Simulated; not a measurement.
# A MoS2/WS2 heterostructure: alignment and tunnelling, part 2 of 5

Is the second crystal in MoS2/WS2 a barrier for electrons, for holes, or both? The lead is MoS2 3R layers and the layer set into it WS2 3R layers, on a common net of side 3.17 Å (+0.0 % and +0.0 % against typed lattice constants near PBE's). Layer spacings come from each crystal relaxed along the normal on that net, and the joins take the mean spacing. The first steps treat the bulk crystals alone. r2SCAN has lattice constants of its own, so the true strain differs.

r2SCAN+D3(BJ) DFT, plane waves, PAW files (the session's first sound run).

So far: The starting structure; Relaxing along the normal, crystal WS2 3R layers.

## (3) The bulk crystal and its band edges, crystal WS2 3R layers

This step: r2SCAN DFT, plane waves, PAW files.

The band edges of this cell are searched, off the mesh as well.

The input, input.yaml:

```yaml
crystal:
  lattice:
    - [3.17, 0.0, 0.0]
    - [-1.585, 2.74530053, 0.0]
    - [0.0, 0.0, 18.5749865204]
  atoms:
    - { symbol: S, position: [0.3333333333, 0.6666666667, 0.0009136869] }
    - { symbol: W, position: [0.0, 0.0, 0.0848523586] }
    - { symbol: S, position: [0.3333333333, 0.6666666667, 0.1688285491] }
    - { symbol: S, position: [0.0, 0.0, 0.3342470202] }
    - { symbol: W, position: [0.6666666667, 0.3333333333, 0.4181856919] }
    - { symbol: S, position: [0.0, 0.0, 0.5021618824] }
    - { symbol: S, position: [0.6666666667, 0.3333333333, 0.6675803535] }
    - { symbol: W, position: [0.3333333333, 0.6666666667, 0.7515190253] }
    - { symbol: S, position: [0.6666666667, 0.3333333333, 0.8354952158] }
kpoints:
  mp_grid: { grid: [12, 12, 2] }
  band_path: { path: [VBM, CBM], npoints: 24 }
scf:
  occupations: { method: fixed }
  max_iter: 120
hamiltonian:
  xc: r2scan
output:
  eigenvalues: true
checkpoint:
  write: WS2.run
  compress: false
  write_wavefunctions: false
```

The run is started by

```console
dft run input.yaml --threads 4 --pin off --max-ram 10240MiB --backend cpu --events-out ev --progress --plain --runs-dir out
```

Numbers of over 12 decimals in the logs are rounded to 6 here.

The program printed:

```text
[...]
Crystal: 9 atoms, lattice volume = 161.651 Å³
Basis set: ecut = 500 eV, 4081 PW (Γ), exchange–correlation on 96×96×576 points (64 copies of the dense FFT grid, shifted against one another)
Bands: 48, of which v1, the nominal top of the filled ones, is band 39 counted from 1 (38 counted from 0)
Symmetry: 18 space group operations
[...]
k-points: 38 of 288 (time reversal used)
[...]
SCF iter   1: F=—  HF=-36634.676102 eV  |F-HF|=—  |Δ(HF+E_count)|=         —  Δρ=7.94e-3  dr2=6.51e-2  dr2_τ=2.51e-1  ethr=1.77e-3  ⟨swp⟩=5.0  Hψ=6851  notcnv=0  defer=183
[...]
SCF iter   7: F=-36634.898338 eV  HF=-36634.898338 eV  |F-HF|=8.56e-9  |Δ(HF+E_count)|=   2.10e-7  Δρ=3.21e-6  dr2=1.58e-8  dr2_τ=1.71e-9  ethr=1.28e-10  ⟨swp⟩=9.8  Hψ=7117  notcnv=0
SCF 1 converged in 7 iterations: F = -36634.898338 eV  dr2 = 1.58e-8
[...]
NSCF: frozen V_eff on 34 k-points
[...]
SCF converged after 7 iterations
Free energy (F): -36634.898338 eV
[...]
Internal energy: -36634.898338 eV  (E = F + TS)
E sigma→0 (E₀):  -36634.898338 eV
Fermi energy:    11.446934 eV
[...]
--- Band table (eV; the first three rows and the last of 38) ---
  k-point 0: bands = [... 35 lower, 9.7468, 10.2262, 11.2955, 11.2955, 13.7713, 13.7713, 13.8251, 13.8251, ... 5 higher]
  k-point 1: bands = [... 35 lower, 8.9707, 10.8269, 10.8269, 11.4469, 13.7874, 13.7874, 13.7874, 13.7874, ... 5 higher]
  k-point 2: bands = [... 35 lower, 9.9189, 10.2254, 11.1062, 11.1120, 13.6742, 13.7384, 13.7550, 13.7777, ... 5 higher]
  k-point 37: bands = [... 35 lower, 8.1985, 10.7069, 10.7069, 10.7069, 12.6703, 12.6703, 12.6703, 14.1829, ... 5 higher]
```

Elapsed: 13 s, on 4 threads of AMD EPYC 9R45, shared host; peak memory 0.95 GiB.

Numbers from this step:

| Property | Result |
| --- | --- |
| free energy | -36634.8983 eV |
| gap on the k-mesh | 1.155 eV |
| gap on path | 1.146 eV, by band count; negative where bands overlap |
| edge places on path | 0, 0.7221 1/A along the path |

The electronic bands at the labelled points (eV, zero at the Fermi level (highest filled level under fixed occupations); v1 is the highest filled band, c1 the lowest empty one):

| point | v4 | v3 | v2 | v1 | c1 | c2 | c3 | c4 |
| --- | --- | --- | --- | --- | --- | --- | --- | --- |
| VBM | -2.48 | -0.62 | -0.62 | 0.00 | 2.34 | 2.34 | 2.34 | 2.34 |
| CBM | -2.02 | -1.68 | -1.68 | -1.64 | 1.15 | 1.68 | 1.68 | 2.30 |

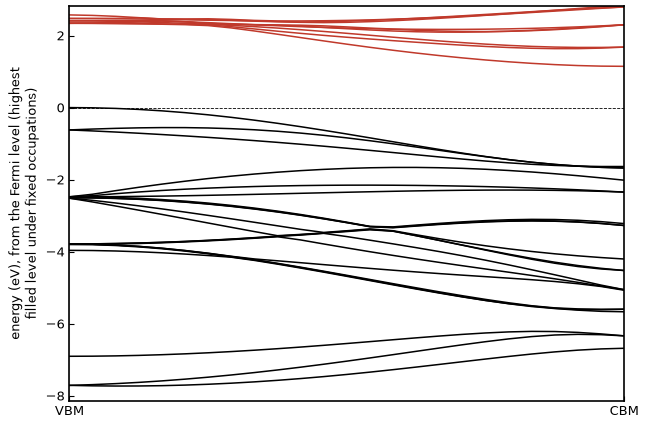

Electronic bands along the path; lines of filled and empty bands in two colours.

The searched edges give 1.15 eV, against 1.16 eV on the mesh.

## (4) Relaxing along the normal, crystal MoS2 3R layers

This step: r2SCAN+D3(BJ) DFT, plane waves, PAW files.

System of this step: MoS2. The structure is trigonal, space group R3m (No. 160). Conventional cell: a = 3.170 Å, b = 3.170 Å, c = 18.400 Å, α = 90.00°, β = 90.00°, γ = 120.00°. Nearest to S lie 3 Mo at 2.40 Å. Nearest to Mo lie 6 S at 2.40 Å. Nearest to S lie 3 Mo at 2.40 Å. Farther neighbours and most contacts between anions are not listed.

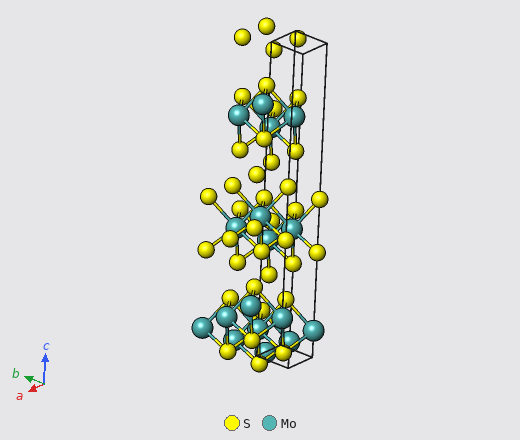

The cell of this step (sulfur yellow, molybdenum teal). Bonds to atoms that aren't drawn are left out. 2×2×1 cells are drawn. Some periodic images of atoms are drawn too.

The crystal is held to the common net and relaxed along the normal.

The input, input.yaml:

```yaml
crystal:
  lattice:
    - [3.17, 0.0, 0.0]
    - [-1.585, 2.74530053, 0.0]
    - [0.0, 0.0, 18.4]
  atoms:
    - { symbol: S, position: [0.3333333333, 0.6666666667, 0.0] }
    - { symbol: Mo, position: [0.0, 0.0, 0.0847826087] }
    - { symbol: S, position: [0.3333333333, 0.6666666667, 0.1695652174] }
    - { symbol: S, position: [0.0, 0.0, 0.3333333333] }
    - { symbol: Mo, position: [0.6666666667, 0.3333333333, 0.418115942] }
    - { symbol: S, position: [0.0, 0.0, 0.5028985507] }
    - { symbol: S, position: [0.6666666667, 0.3333333333, 0.6666666667] }
    - { symbol: Mo, position: [0.3333333333, 0.6666666667, 0.7514492754] }
    - { symbol: S, position: [0.6666666667, 0.3333333333, 0.8362318841] }
kpoints:
  mp_grid: { grid: [8, 8, 2] }
scf:
  occupations: { method: fixed }
  max_iter: 120
hamiltonian:
  xc: r2scan
  dispersion: d3bj
output: {}
relax:
  f_tol: 0.01
  max_steps: 40
  cell: { fix: [a, b, angles] }
```

The program printed:

```text
[...]
Crystal: 9 atoms, lattice volume = 160.128 Å³
Basis set: ecut = 500 eV, 4045 PW (Γ), exchange–correlation on 96×96×540 points (64 copies of the dense FFT grid, shifted against one another)
Bands: 48, of which v1, the nominal top of the filled ones, is band 39 counted from 1 (38 counted from 0)
Symmetry: 18 space group operations
[...]
k-points: 20 of 128 (time reversal used)
[...]
SCF iter   1: F=—  HF=-20348.101508 eV  |F-HF|=—  |Δ(HF+E_count)|=         —  Δρ=1.05e-2  dr2=2.39e-1  dr2_τ=1.54e-1  ethr=1.77e-3  ⟨swp⟩=5.7  Hψ=3632  notcnv=0  defer=98
[...]
SCF iter   7: F=-20348.231875 eV  HF=-20348.231875 eV  |F-HF|=6.74e-9  |Δ(HF+E_count)|=   2.95e-7  Δρ=4.47e-6  dr2=3.81e-8  dr2_τ=2.21e-9  ethr=1.28e-10  ⟨swp⟩=5.0  Hψ=3744  notcnv=0
SCF 1 converged in 7 iterations: F = -20348.231875 eV  dr2 = 3.81e-8
[...]
relax step   1: F+E_penalty+E_count = -20348.23187503 eV  Δ(F+E_penalty+E_count) = +0.000e0 eV  max|allowed force component| = 1.603e-1 eV/Å  Δτ_max = 0.0000 Å  P = -0.591 GPa  Ω = 160.128 Å³  fix = [a, b, alpha, beta, gamma]  reactions: a -0.293, b -0.293 GPa  (7 SCF iters, dr2 threshold 1.00e-7 eV, accepted)
Crystal: 9 atoms, lattice volume = 161.300 Å³
Basis set: ecut = 500 eV, 4069 PW (Γ), exchange–correlation on 96×96×540 points (64 copies of the dense FFT grid, shifted against one another)
[...]
SCF iter   6: F=-20348.232913 eV  HF=-20348.232913 eV  |F-HF|=4.75e-8  |Δ(HF+E_count)|=   1.30e-6  Δρ=7.25e-6  dr2=1.40e-7  dr2_τ=8.34e-9  ethr=1.15e-9  ⟨swp⟩=5.1  Hψ=3278  notcnv=0
SCF 2 converged in 6 iterations: F = -20348.232913 eV  dr2 = 1.40e-7
relax step   2: F+E_penalty+E_count = -20348.23291350 eV  Δ(F+E_penalty+E_count) = -1.038e-3 eV  max|allowed force component| = 1.100e-1 eV/Å  Δτ_max = 0.0231 Å  P = +0.462 GPa  Ω = 161.300 Å³  energy of the carried Pulay correction = -2.828e-4 eV  fix = [a, b, alpha, beta, gamma]  reactions: a +0.356, b +0.356 GPa  (6 SCF iters, dr2 threshold 9.00e-7 eV, accepted)
Crystal: 9 atoms, lattice volume = 160.479 Å³
[...]
SCF iter   6: F=-20348.235321 eV  HF=-20348.235321 eV  |F-HF|=1.61e-8  |Δ(HF+E_count)|=   2.47e-7  Δρ=5.94e-6  dr2=9.10e-8  dr2_τ=2.48e-9  ethr=1.15e-9  ⟨swp⟩=4.8  Hψ=3057  notcnv=0
SCF 3 converged in 6 iterations: F = -20348.235321 eV  dr2 = 9.10e-8
relax step   3: F+E_penalty+E_count = -20348.23532059 eV  Δ(F+E_penalty+E_count) = -2.407e-3 eV  max|allowed force component| = 1.628e-3 eV/Å  Δτ_max = 0.0125 Å  P = +0.074 GPa  Ω = 160.479 Å³  energy of the carried Pulay correction = -8.497e-5 eV  fix = [a, b, alpha, beta, gamma]  reactions: a +0.111, b +0.111 GPa  (6 SCF iters, dr2 threshold 9.00e-7 eV, accepted)
[...]
SCF iter   5: F=-20348.235411 eV  HF=-20348.235411 eV  |F-HF|=2.66e-10  |Δ(HF+E_count)|=   1.51e-8  Δρ=2.03e-7  dr2=3.27e-11  dr2_τ=2.09e-11  ethr=1.00e-12  ⟨swp⟩=3.1  Hψ=3877  notcnv=0
SCF 4 converged in 5 iterations: F = -20348.235411 eV  dr2 = 3.27e-11
relax step   4: F+E_penalty+E_count = -20348.23541091 eV  Δ(F+E_penalty+E_count) = -9.033e-5 eV  max|allowed force component| = 1.593e-3 eV/Å  Δτ_max = 0.0000 Å  P = +0.073 GPa  Ω = 160.479 Å³  fix = [a, b, alpha, beta, gamma]  reactions: a +0.111, b +0.111 GPa  stress off target by 1.75e-3 GPa on what of the cell is left free  SCF on the basis re-selected at this cell (its energy is not comparable with the rows above)  (5 SCF iters)
[...]
SCF converged after 5 iterations
Free energy (F): -20348.235411 eV
[...]
Internal energy: -20348.235411 eV  (E = F + TS)
E sigma→0 (E₀):  -20348.235411 eV
Fermi energy:    10.885267 eV
[...]
--- Forces (eV/Å), atoms counted from 1 ---
  atom   1  S      0.00000000     0.00000000     0.00158880
  atom   2  Mo    -0.00000000     0.00000000    -0.00119622
  atom   3  S     -0.00000000     0.00000000    -0.00040590
  atom   4  S      0.00000000     0.00000000     0.00158880
  atom   5  Mo     0.00000000     0.00000000    -0.00119622
  atom   6  S      0.00000000     0.00000000    -0.00040590
  atom   7  S      0.00000000     0.00000000     0.00158880
  atom   8  Mo     0.00000000     0.00000000    -0.00119622
  atom   9  S      0.00000000     0.00000000    -0.00040590
  max |Σ_I F_I| component: 4.00e-5 eV/Å
--- Stress (GPa, compression-positive) ---
        0.111062       0.000000      -0.000000
        0.000000       0.111062      -0.000000
       -0.000000      -0.000000      -0.001746
  P = ⅓ Tr σ = 0.0735 GPa (0.735 kbar)
--- Relaxed structure (3 steps of the walk, 3 accepted, 1 SCFs on fresh bases) ---
[...]
cell:  # Å, volume = 160.4791 Å³
    - [3.170000, 0, 0]
    - [-1.585000, 2.745301, 0]
    - [0, 0, 18.440354]
  atoms:
    - { symbol: S, position: [0.333333, 0.666667, 0.000576619] }
    - { symbol: Mo, position: [0, 0, 0.084767] }
    - { symbol: S, position: [0.333333, 0.666667, 0.169004] }
    - { symbol: S, position: [0, 0, 0.333910] }
    - { symbol: Mo, position: [0.666667, 0.333333, 0.418100] }
    - { symbol: S, position: [0, 0, 0.502338] }
    - { symbol: S, position: [0.666667, 0.333333, 0.667243] }
    - { symbol: Mo, position: [0.333333, 0.666667, 0.751434] }
    - { symbol: S, position: [0.666667, 0.333333, 0.835671] }
```

It took 7.4 s on 4 threads; peak memory 0.87 GiB; 26 s of CPU time.

Relaxation path:

| step | energy less that of the first step (eV) | largest force component (eV/Å) | pressure (GPa) | volume (Å³) |
| --- | --- | --- | --- | --- |
| 1 | 0.0000 | 0.1603 | -0.59 | 160.13 |
| 2 | -0.0010 | 0.1100 | 0.46 | 161.30 |
| 3 | -0.0034 | 0.0016 | 0.07 | 160.48 |
| 4* | -0.0035 | 0.0016 | 0.07 | 160.48 |

Relaxation steps marked * repeat the geometry before them on a plane-wave basis chosen anew for their cell, so energy and pressure can jump there.

The run keeps the 18 symmetry operations that it works with, so distortions that break them were not tested.

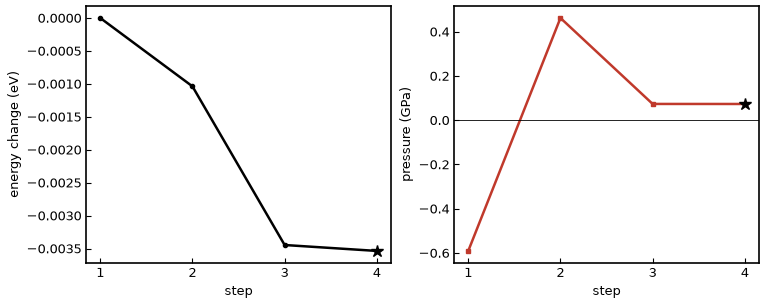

Energy and pressure along the relaxation. Stars mark steps on a basis chosen anew.

| conventional cell, symmetrised | before | after | change |
| --- | --- | --- | --- |
| a (Å) | 3.170 | 3.170 | +0.0 % |
| b (Å) | 3.170 | 3.170 | +0.0 % |
| c (Å) | 18.400 | 18.440 | +0.2 % |
| volume (Å³/atom) | 17.79 | 17.83 | +0.2 % |

The atoms that moved most (Å, as changes of fractional coordinates times the final cell):

| atom | dx | dy | dz | length |
| --- | --- | --- | --- | --- |
| S7 | 0.000 | 0.000 | 0.011 | 0.011 |
| S4 | 0.000 | 0.000 | 0.011 | 0.011 |
| S1 | 0.000 | 0.000 | 0.011 | 0.011 |
| S6 | 0.000 | 0.000 | -0.010 | 0.010 |
| S3 | 0.000 | 0.000 | -0.010 | 0.010 |
| S9 | 0.000 | 0.000 | -0.010 | 0.010 |

The relaxed structure:

```cif
data_structure
_symmetry_space_group_name_H-M 'P 1'
_symmetry_Int_Tables_number 1
_cell_length_a 3.1700
_cell_length_b 3.1700
_cell_length_c 18.4404
_cell_angle_alpha 90.000
_cell_angle_beta 90.000
_cell_angle_gamma 120.000
_cell_volume 160.48
loop_
_atom_site_label
_atom_site_type_symbol
_atom_site_fract_x
_atom_site_fract_y
_atom_site_fract_z
_atom_site_occupancy
S1 S 0.33333 0.66667 0.00058 1
Mo2 Mo 0.00000 0.00000 0.08477 1
S3 S 0.33333 0.66667 0.16900 1
S4 S 0.00000 0.00000 0.33391 1
Mo5 Mo 0.66667 0.33333 0.41810 1
S6 S 0.00000 0.00000 0.50234 1
S7 S 0.66667 0.33333 0.66724 1
Mo8 Mo 0.33333 0.66667 0.75143 1
S9 S 0.66667 0.33333 0.83567 1
```

This step gave:

```
free energy  : -20348.2354 eV
Fermi energy : 10.89 eV
pressure     : 0.07346 GPa
```

The relaxation ends with a largest force component of 0.0016 eV/Å.

## (5) Band edges, crystal MoS2 3R layers

This step: r2SCAN DFT, plane waves, PAW files.

The band edges of the next crystal.

The input, input.yaml:

```yaml
crystal:
  lattice:
    - [3.17, 0.0, 0.0]
    - [-1.585, 2.74530053, 0.0]
    - [0.0, 0.0, 18.4403535745]
  atoms:
    - { symbol: S, position: [0.3333333333, 0.6666666667, 0.0005766191] }
    - { symbol: Mo, position: [0.0, 0.0, 0.0847668739] }
    - { symbol: S, position: [0.3333333333, 0.6666666667, 0.1690043331] }
    - { symbol: S, position: [0.0, 0.0, 0.3339099525] }
    - { symbol: Mo, position: [0.6666666667, 0.3333333333, 0.4181002072] }
    - { symbol: S, position: [0.0, 0.0, 0.5023376664] }
    - { symbol: S, position: [0.6666666667, 0.3333333333, 0.6672432858] }
    - { symbol: Mo, position: [0.3333333333, 0.6666666667, 0.7514335406] }
    - { symbol: S, position: [0.6666666667, 0.3333333333, 0.8356709997] }
kpoints:
  mp_grid: { grid: [12, 12, 2] }
  band_path: { path: [VBM, CBM], npoints: 24 }
scf:
  occupations: { method: fixed }
  max_iter: 120
hamiltonian:
  xc: r2scan
output:
  eigenvalues: true
checkpoint:
  write: MoS2.run
  compress: false
  write_wavefunctions: false
```

The program printed:

```text
[...]
Crystal: 9 atoms, lattice volume = 160.479 Å³
Basis set: ecut = 500 eV, 4045 PW (Γ), exchange–correlation on 96×96×540 points (64 copies of the dense FFT grid, shifted against one another)
Bands: 48, of which v1, the nominal top of the filled ones, is band 39 counted from 1 (38 counted from 0)
Symmetry: 18 space group operations
[...]
k-points: 38 of 288 (time reversal used)
[...]
SCF iter   1: F=—  HF=-20346.294066 eV  |F-HF|=—  |Δ(HF+E_count)|=         —  Δρ=1.04e-2  dr2=2.28e-1  dr2_τ=1.55e-1  ethr=1.77e-3  ⟨swp⟩=5.7  Hψ=6888  notcnv=0  defer=189
[...]
SCF iter   7: F=-20346.425804 eV  HF=-20346.425804 eV  |F-HF|=2.15e-10  |Δ(HF+E_count)|=   3.01e-7  Δρ=4.49e-6  dr2=4.17e-8  dr2_τ=2.93e-9  ethr=1.28e-10  ⟨swp⟩=9.4  Hψ=7085  notcnv=0
SCF 1 converged in 7 iterations: F = -20346.425804 eV  dr2 = 4.17e-8
[...]
SCF converged after 7 iterations
Free energy (F): -20346.425804 eV
[...]
Internal energy: -20346.425804 eV  (E = F + TS)
E sigma→0 (E₀):  -20346.425804 eV
Fermi energy:    10.885355 eV
[...]
--- Band table (eV; the first three rows and the last of 38) ---
  k-point 0: bands = [... 35 lower, 9.5451, 9.6803, 10.7543, 10.7543, 13.0260, 13.0260, 13.0922, 13.0922, ... 5 higher]
  k-point 1: bands = [... 35 lower, 8.6567, 10.3385, 10.3385, 10.8854, 13.0452, 13.0452, 13.0452, 13.0452, ... 5 higher]
  k-point 2: bands = [... 35 lower, 9.6684, 9.7049, 10.5795, 10.5845, 12.9608, 12.9750, 12.9958, 13.0826, ... 5 higher]
  k-point 37: bands = [... 35 lower, 7.8437, 10.0915, 10.0915, 10.0915, 11.8970, 11.8970, 11.8970, 13.2953, ... 5 higher]
```

It took 13 s on 4 threads; peak memory 0.92 GiB; 52 s of CPU time.

Numbers from this step:

```yaml
free_energy: -20346.4258 eV
gap_on_the_k_mesh: 1.012 eV
gap_on_path: 1.007 eV, by band count; negative where bands overlap
edge_places_on_path: 0, 0.7374 1/A along the path
```

The electronic bands at the labelled points (eV, zero at the Fermi level (highest filled level under fixed occupations); v1 is the highest filled band, c1 the lowest empty one):

| point | v4 | v3 | v2 | v1 | c1 | c2 | c3 | c4 |
| --- | --- | --- | --- | --- | --- | --- | --- | --- |
| VBM | -2.23 | -0.55 | -0.55 | 0.00 | 2.16 | 2.16 | 2.16 | 2.16 |
| CBM | -1.80 | -1.64 | -1.64 | -1.60 | 1.01 | 1.50 | 1.50 | 1.90 |

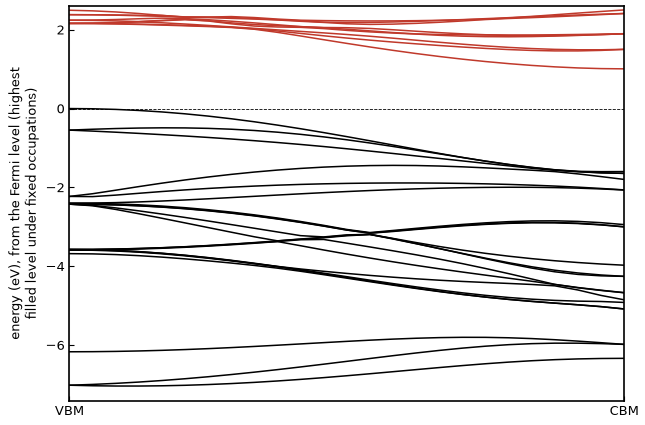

Electronic bands along the path; lines of filled and empty bands in two colours.

The searched edges give 1.01 eV, against 1.01 eV on the mesh.

(Part 2 of 5 ends here.)

[Logs are printed without paths, hosts, clocks, repeated set-up lines and the standing remarks that a program may print on its own settings, such as how far it seeks lower states.]

[Hosts, paths, dates, database ids (printed as entryN), source tags and the programs' standing remarks are cut or masked in the printed files.]
